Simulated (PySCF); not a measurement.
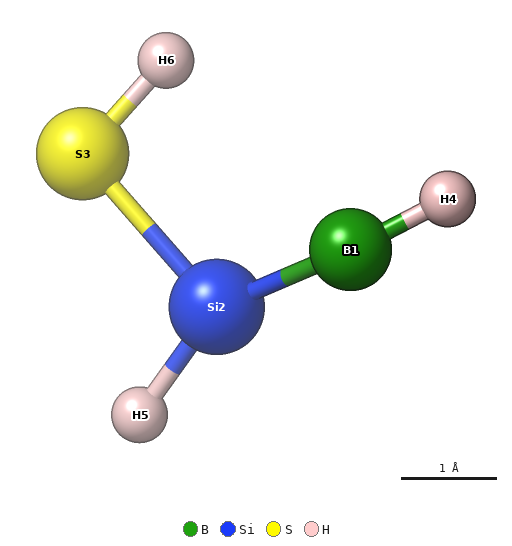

**Figure 1.** The starting structure (ball-and-stick view, seen at an oblique angle; atoms are numbered from 1 in the order of the input).

## Geometry relaxation, with input and output: BSiH3S (part 1 of 3)

BSiH3S, SMILES B=[SiH]S, computed with RKS PBE0-D4/def2-TZVP, density fitting (PySCF 2.14.0).

The run did not end well.

Input file:
```python
import json, numpy as np
from pyscf import gto, scf, dft, mp, cc
EV, BOHR = 27.211386245988, 0.529177210903
mol = gto.M(atom="""
B -1.324410 -0.426280 -0.555200
Si 0.309260 0.361510 -0.687360
S 1.224350 0.612490 1.285190
H -1.972120 -1.376810 -0.442870
H 1.200680 1.200480 -1.470840
H 0.562250 -0.371390 1.871080
""", basis="def2-tzvp", charge=0, spin=0, max_memory=4335, verbose=0)
def mean_field(mol, dm=None):
    mf = dft.RKS(mol, xc="pbe0").density_fit()
    mf.conv_tol = 1e-9; mf.grids.level = 4
    mf.kernel(dm0=dm)
    if not mf.converged: mf = mf.newton().run(mf.mo_coeff, mf.mo_occ)
    assert mf.converged
    return mf
def d4(mol):
    from pyscf.dispersion.dftd4 import DFTD4Dispersion
    real = gto.M(atom=[(mol.atom_pure_symbol(i), mol.atom_coord(i)) for i in range(6)], unit='B', charge=mol.charge, spin=None, basis='def2-svp', verbose=0)
    r = DFTD4Dispersion(real, xc="pbe0", atm=True).get_dispersion(grad=True); return r["energy"], r["gradient"]
def energy_and_gradient(mol, dm=None):
    mf = mean_field(mol, dm); e, g = d4(mol)
    return mf, (mf.e_tot + e) * EV, (mf.nuc_grad_method().kernel()[:6] + g) * EV / BOHR
out = {}
# rational-function steps on a BFGS-updated Hessian; the first Hessian (eV/A^2) comes from GFN2-xTB
H = np.load("h0.npy"); x = mol.atom_coords(unit="A").ravel(); dm = old = None; trust = 0.2; steps = []
for it in range(90):
    mol.set_geom_(x.reshape(-1, 3), unit="A"); mf, e, g = energy_and_gradient(mol, dm); g = g.ravel(); dm = mf.make_rdm1()
    print(f"relax step {it + 1}: E = {e:.6f} eV, largest force component {abs(g).max():.4f} eV/A", flush=True); steps.append([e, x.reshape(-1, 3).tolist(), (-g).reshape(-1, 3).tolist()])
    if abs(g).max() < 0.008: out['converged'] = True; break
    if old is not None:
        s, z = x - old[0], g - old[1]
        if s @ z > 1e-8: H = H + np.outer(z, z) / (s @ z) - np.outer(H @ s, H @ s) / (s @ H @ s)
        trust = max(0.03, trust / 2) if e > old[2] + 1e-4 else min(0.35, trust * 1.3)
    w, V = np.linalg.eigh(H); w = np.maximum(abs(w), 0.08); f = V.T @ g; M = np.diag(np.append(w, 0.0)); M[-1, :-1] = M[:-1, -1] = f
    dx = V @ (-f / (w - np.linalg.eigvalsh(M)[0])); big = np.linalg.norm(dx.reshape(-1, 3), axis=1).max(); dx *= min(1, trust / big)
    old = (x, g, e); x = x + dx
out.update(energy=e, forces=steps[-1][2], positions=steps[-1][1], steps=steps)
out['s2'] = mf.spin_square()[0]; out['nelec'] = mol.nelec
print(f"Total energy {out['energy']:.6f} eV, <S^2> {out['s2']:.4f}")
json.dump(out, open("out.json", "w"), default=float)
```

Hardware: 2 threads of AMD EPYC, 23 GiB of memory available, shared host.

Command:
```bash
OMP_NUM_THREADS=2 python run.py
```

Log:
```
70 eV, largest force component 0.4341 eV/A
relax step 10: E = -19428.263011 eV, largest force component 0.3504 eV/A
relax step 11: E = -19428.278574 eV, largest force component 0.1348 eV/A
relax step 12: E = -19428.276202 eV, largest force component 0.5264 eV/A
relax step 13: E = -19428.283792 eV, largest force component 0.2692 eV/A
relax step 14: E = -19428.285618 eV, largest force component 0.2311 eV/A
relax step 15: E = -19428.290457 eV, largest force component 0.0985 eV/A
relax step 16: E = -19428.293850 eV, largest force component 0.3136 eV/A
relax step 17: E = -19428.301311 eV, largest force component 0.2293 eV/A
relax step 18: E = -19428.309524 eV, largest force component 0.5674 eV/A
relax step 19: E = -19428.308031 eV, largest force component 0.6953 eV/A
relax step 20: E = -19428.314276 eV, largest force component 0.5429 eV/A
relax step 21: E = -19428.335561 eV, largest force component 0.4238 eV/A
relax step 22: E = -19428.342035 eV, largest force component 0.3315 eV/A
relax step 23: E = -19428.352639 eV, largest force component 0.1822 eV/A
relax step 24: E = -19428.349665 eV, largest force component 0.6125 eV/A
relax step 25: E = -19428.363607 eV, largest force component 0.3607 eV/A
relax step 26: E = -19428.366732 eV, largest force component 0.2304 eV/A
relax step 27: E = -19428.367605 eV, largest force component 0.3878 eV/A
relax step 28: E = -19428.371678 eV, largest force component 0.2936 eV/A
relax step 29: E = -19428.372177 eV, largest force component 0.1587 eV/A
relax step 30: E = -19428.373993 eV, largest force component 0.0914 eV/A
relax step 31: E = -19428.373962 eV, largest force component 0.0927 eV/A
relax step 32: E = -19428.374795 eV, largest force component 0.0893 eV/A
relax step 33: E = -19428.374994 eV, largest force component 0.0426 eV/A
relax step 34: E = -19428.375306 eV, largest force component 0.0325 eV/A
relax step 35: E = -19428.375653 eV, largest force component 0.0492 eV/A
relax step 36: E = -19428.375979 eV, largest force component 0.0484 eV/A
relax step 37: E = -19428.376363 eV, largest force component 0.0333 eV/A
relax step 38: E = -19428.376695 eV, largest force component 0.0198 eV/A
relax step 39: E = -19428.377015 eV, largest force component 0.0308 eV/A
relax step 40: E = -19428.377425 eV, largest force component 0.0582 eV/A
relax step 41: E = -19428.378560 eV, largest force component 0.1065 eV/A
relax step 42: E = -19428.381306 eV, largest force component 0.2283 eV/A
relax step 43: E = -19428.392317 eV, largest force component 0.3549 eV/A
relax step 44: E = -19428.428147 eV, largest force component 1.0032 eV/A
relax step 45: E = -19428.358162 eV, largest force component 1.8854 eV/A
relax step 46: E = -19428.450327 eV, largest force component 1.6783 eV/A
relax step 47: E = -19428.428888 eV, largest force component 1.4857 eV/A
relax step 48: E = -19428.509323 eV, largest force component 1.1969 eV/A
relax step 49: E = -19428.618113 eV, largest force component 2.4041 eV/A
relax step 50: E = -19428.766419 eV, largest force component 1.7479 eV/A
relax step 51: E = -19428.728008 eV, largest force component 1.9937 eV/A
relax step 52: E = -19428.874348 eV, largest force component 1.5554 eV/A
relax step 53: E = -19428.849788 eV, largest force component 2.6274 eV/A
relax step 54: E = -19428.966400 eV, largest force component 1.4901 eV/A
relax step 55: E = -19429.012442 eV, largest force component 0.5265 eV/A
relax step 56: E = -19429.040886 eV, largest force component 0.4777 eV/A
relax step 57: E = -19428.961766 eV, largest force component 1.4648 eV/A
relax step 58: E = -19429.064482 eV, largest force component 1.0384 eV/A
relax step 59: E = -19429.103917 eV, largest force component 0.6101 eV/A
relax step 60: E = -19429.104100 eV, largest force component 0.6291 eV/A
relax step 61: E = -19429.128116 eV, largest force component 0.1951 eV/A
relax step 62: E = -19429.134151 eV, largest force component 0.1500 eV/A
relax step 63: E = -19429.141091 eV, largest force component 0.1657 eV/A
relax step 64: E = -19429.143009 eV, largest force component 0.1800 eV/A
relax step 65: E = -19429.145046 eV, largest force component 0.2325 eV/A
relax step 66: E = -19429.146443 eV, largest force component 0.1468 eV/A
relax step 67: E = -19429.147443 eV, largest force component 0.1370 eV/A
relax step 68: E = -19429.147928 eV, largest force component 0.0601 eV/A
relax step 69: E = -19429.148607 eV, largest force component 0.0313 eV/A
relax step 70: E = -19429.149772 eV, largest force component 0.1078 eV/A
relax step 71: E = -19429.151836 eV, largest force component 0.1544 eV/A
relax step 72: E = -19429.156419 eV, largest force component 0.2393 eV/A
relax step 73: E = -19429.170848 eV, largest force component 0.5333 eV/A
relax step 74: E = -19429.223451 eV, largest force component 1.5221 eV/A
relax step 75: E = -19429.042255 eV, largest force component 1.5097 eV/A
relax step 76: E = -19429.218006 eV, largest force component 1.9817 eV/A
relax step 77: E = -19429.312157 eV, largest force component 1.3392 eV/A
relax step 78: E = -19429.454959 eV, largest force component 1.0273 eV/A
relax step 79: E = -19429.276771 eV, largest force component 2.1627 eV/A
relax step 80: E = -19429.466535 eV, largest force component 1.0694 eV/A
relax step 81: E = -19429.494398 eV, largest force component 1.0129 eV/A
relax step 82: E = -19429.564080 eV, largest force component 0.8789 eV/A
relax step 83: E = -19429.307421 eV, largest force component 1.4336 eV/A
relax step 84: E = -19429.580756 eV, largest force component 0.7253 eV/A
relax step 85: E = -19429.622214 eV, largest force component 0.6289 eV/A
relax step 86: E = -19429.639449 eV, largest force component 0.5676 eV/A
relax step 87: E = -19429.670592 eV, largest force component 0.3928 eV/A
relax step 88: E = -19429.686816 eV, largest force component 0.4201 eV/A
relax step 89: E = -19429.701172 eV, largest force component 0.3805 eV/A
relax step 90: E = -19429.704472 eV, largest force component 0.2643 eV/A
```

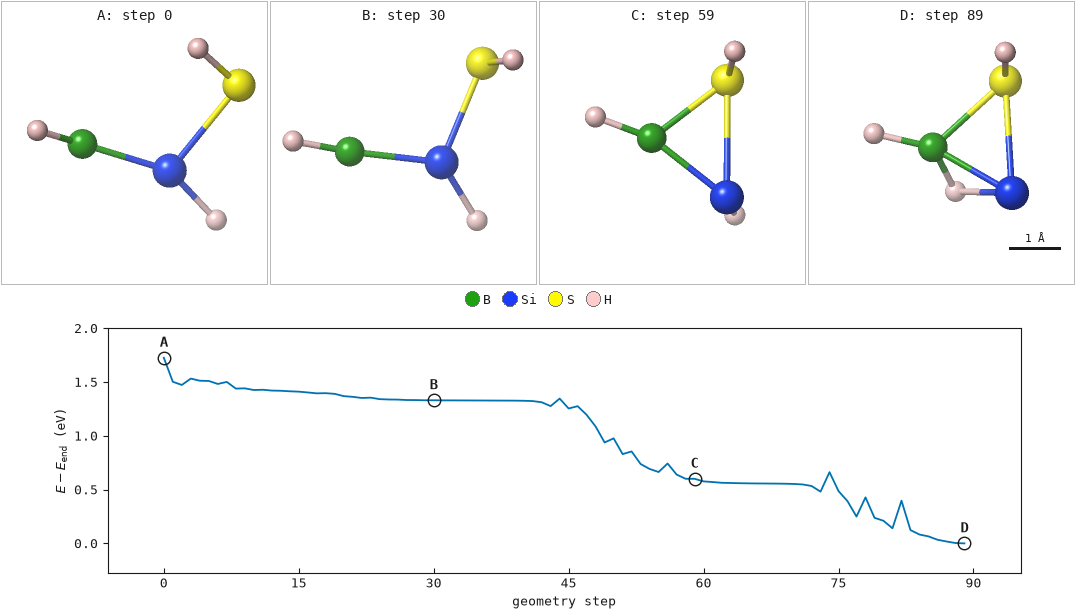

**Figure 2.** Frames of the relaxation (ball-and-stick view, seen at a tilt) above the curves, on which the letters mark them (steps are counted from 0).

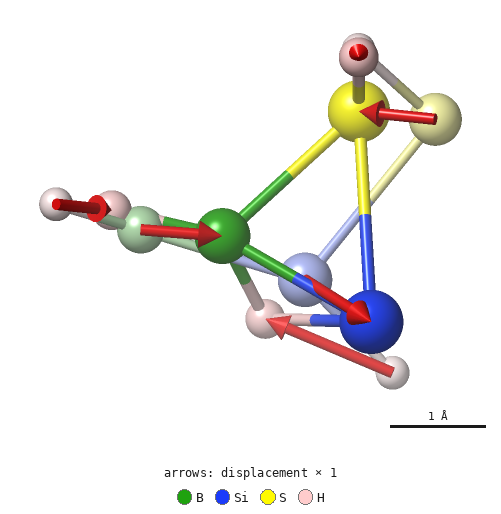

**Figure 3.** Start (faint) and end (solid) with the displacements as red arrows, at true length (ball-and-stick view, seen at a tilt). The two geometries are laid on each other by the best rigid fit. The relaxation stopped without meeting its thresholds, so the last structure isn't shown to be converged. The energy falls by 1.726 eV in 89 geometry steps. Largest force component: 1.4 eV/Å at the start, 0.26 eV/Å at the end. The largest move after the best rigid fit is that of H5, 1.46 Å. By element the largest moves are H 1.46 Å, Si 1.13 Å, B 0.86 Å, S 0.86 Å. Distances before and after: B1–H5 3.140 → 1.333 Å, B1–S3 3.311 → 1.973 Å, Si2–H5 1.453 → 1.801 Å, Si2–S3 2.189 → 2.371 Å. New bonds form: B1–H5 (3.14 → 1.33 Å), B1–S3 (3.31 → 1.97 Å). Among the angles that change: B1–Si2–H5 147.2° → 42.4°, B1–Si2–S3 111.1° → 53.8°, S3–Si2–H5 99.4° → 71.0°. (Atoms are counted from 1 in the order of the input.)

```
Total energy -19429.704472 eV, <S^2> 0.0000
```

Trajectory as extended XYZ (Å, eV, eV/Å), 72 of the 90 frames kept, from step=1 to step=90:
```
6
Properties=species:S:1:pos:R:3:forces:R:3 step=1 energy=-19427.97874
B    -1.3244   -0.4263   -0.5552    0.2173   0.3935  -0.4713
Si    0.3093    0.3615   -0.6874    0.9084  -0.1684   1.4392
S     1.2244    0.6125    1.2852   -0.0452   0.3388  -0.6864
H    -1.9721   -1.3768   -0.4429   -0.5886  -0.4368   0.1293
H     1.2007    1.2005   -1.4708   -0.2306   0.3245  -0.6815
H     0.5623   -0.3714    1.8711   -0.2614  -0.4516   0.2706
6
Properties=species:S:1:pos:R:3:forces:R:3 step=2 energy=-19428.20195
B    -1.2438   -0.4917   -0.6679   -0.3640  -0.2753   0.4727
Si    0.4190    0.2850   -0.5387    0.2623   0.3522  -0.6183
S     1.2471    0.6968    1.3799   -0.2009  -0.1494   0.1054
H    -2.1292   -1.3008   -0.5372    0.4480   0.3855  -0.3272
H     1.0404    1.1981   -1.5766   -0.3061  -0.4604   0.4064
H     0.6665   -0.3875    1.9404    0.1607   0.1473  -0.0388
6
Properties=species:S:1:pos:R:3:forces:R:3 step=4 energy=-19428.17231
B    -1.3391   -0.3510   -0.5696   -0.2408  -0.7330  -0.6758
Si    0.4388    0.2064   -0.4820   -0.3862  -0.3963   0.1824
S     1.3720    0.5879    1.3771    0.2638   0.2430   0.1945
H    -2.0883   -1.2660   -0.8902    0.3885   0.7699   0.4353
H     1.0397    1.0343   -1.5390    0.0151   0.1980  -0.0684
H     0.5765   -0.2118    2.1039   -0.0404  -0.0816  -0.0681
6
Properties=species:S:1:pos:R:3:forces:R:3 step=5 energy=-19428.19224
B    -1.3053   -0.4078   -0.6283    0.8723   0.6590   0.0063
Si    0.4434    0.1858   -0.5338   -0.3309  -0.4548   0.5844
S     1.3285    0.6207    1.3562    0.5182   0.6036  -0.3505
H    -2.0784   -1.2460   -0.7227   -0.8635  -0.6910  -0.0888
H     1.0518    1.0163   -1.5489    0.2438   0.3896  -0.4497
H     0.5597   -0.1694    2.0776   -0.4400  -0.5063   0.2983
6
Properties=species:S:1:pos:R:3:forces:R:3 step=6 energy=-19428.19425
B    -1.2622   -0.5156   -0.6724   -0.8455  -0.4294   0.2755
Si    0.4435    0.1463   -0.4818    0.1965   0.2545   0.0058
S     1.4498    0.6621    1.3544   -0.4612  -0.2811  -0.1934
H    -2.2860   -1.1872   -0.7641    0.9928   0.5328  -0.0595
H     1.0055    1.0006   -1.5624   -0.0474  -0.1792   0.0649
H     0.6490   -0.1064    2.1266    0.1648   0.1024  -0.0934
6
Properties=species:S:1:pos:R:3:forces:R:3 step=7 energy=-19428.22233
B    -1.2988   -0.4724   -0.5724    0.2374   0.1673   0.0612
Si    0.4189    0.1717   -0.4956    0.4197   0.4409  -0.4852
S     1.4289    0.6700    1.3139   -0.3007  -0.1744   0.2009
H    -2.1090   -1.2987   -0.6994   -0.4165  -0.2623  -0.0603
H     0.9356    1.0375   -1.6315   -0.2116  -0.3660   0.5001
H     0.6239   -0.1082    2.0850    0.2718   0.1945  -0.2166
6
Properties=species:S:1:pos:R:3:forces:R:3 step=9 energy=-19428.26537
B    -1.2637   -0.4320   -0.7004    0.0421  -0.1416  -0.1584
Si    0.4626    0.2169   -0.4654   -0.3000  -0.2150   0.3542
S     1.0949    0.8266    1.4893   -0.2355  -0.4341   0.0014
H    -2.1190   -1.2556   -0.8556    0.2306   0.2780   0.1009
H     1.1341    0.9912   -1.5126    0.0672   0.1398  -0.1924
H     0.6910   -0.3472    2.0448    0.1956   0.3727  -0.1057
6
Properties=species:S:1:pos:R:3:forces:R:3 step=10 energy=-19428.26301
B    -1.2753   -0.4785   -0.6595   -0.3504  -0.1498   0.1104
Si    0.4203    0.1910   -0.4731    0.2728   0.1996  -0.3258
S     1.2465    0.7889    1.3945    0.0924   0.3463  -0.1307
H    -2.1926   -1.2310   -0.7455    0.1858   0.1208  -0.0523
H     1.0196    0.9825   -1.5943   -0.1015  -0.2038   0.2641
H     0.7815   -0.2534    2.0782   -0.0992  -0.3130   0.1341
6
Properties=species:S:1:pos:R:3:forces:R:3 step=11 energy=-19428.27857
B    -1.3067   -0.4352   -0.6615   -0.0221  -0.0221   0.0230
Si    0.4307    0.1579   -0.4805    0.1348   0.0720   0.0007
S     1.2014    0.8351    1.3969   -0.1067  -0.0357  -0.0413
H    -2.2046   -1.2016   -0.7478    0.0160   0.0441  -0.0110
H     1.0786    0.8858   -1.6048   -0.0703  -0.0890   0.1263
H     0.8005   -0.2425    2.0974    0.0484   0.0308  -0.0978
6
Properties=species:S:1:pos:R:3:forces:R:3 step=12 energy=-19428.27620
B    -1.3205   -0.3664   -0.6630    0.1463  -0.0322  -0.0443
Si    0.4450    0.1742   -0.4659   -0.2762  -0.1645  -0.1483
S     1.1490    0.8118    1.4268   -0.1313  -0.4704   0.4635
H    -2.2181   -1.1362   -0.7630    0.0384   0.0999   0.0262
H     1.1174    0.8893   -1.5664    0.0188   0.0408  -0.0723
H     0.8278   -0.3719    2.0312    0.2041   0.5264  -0.2247
```

The PBE0-D4/def2-TZVP relaxation behind this (6 atoms in its input) lasted 5.2 min of wall time on 2 threads of AMD EPYC 9B45. The machine was shared, so the time is rough.
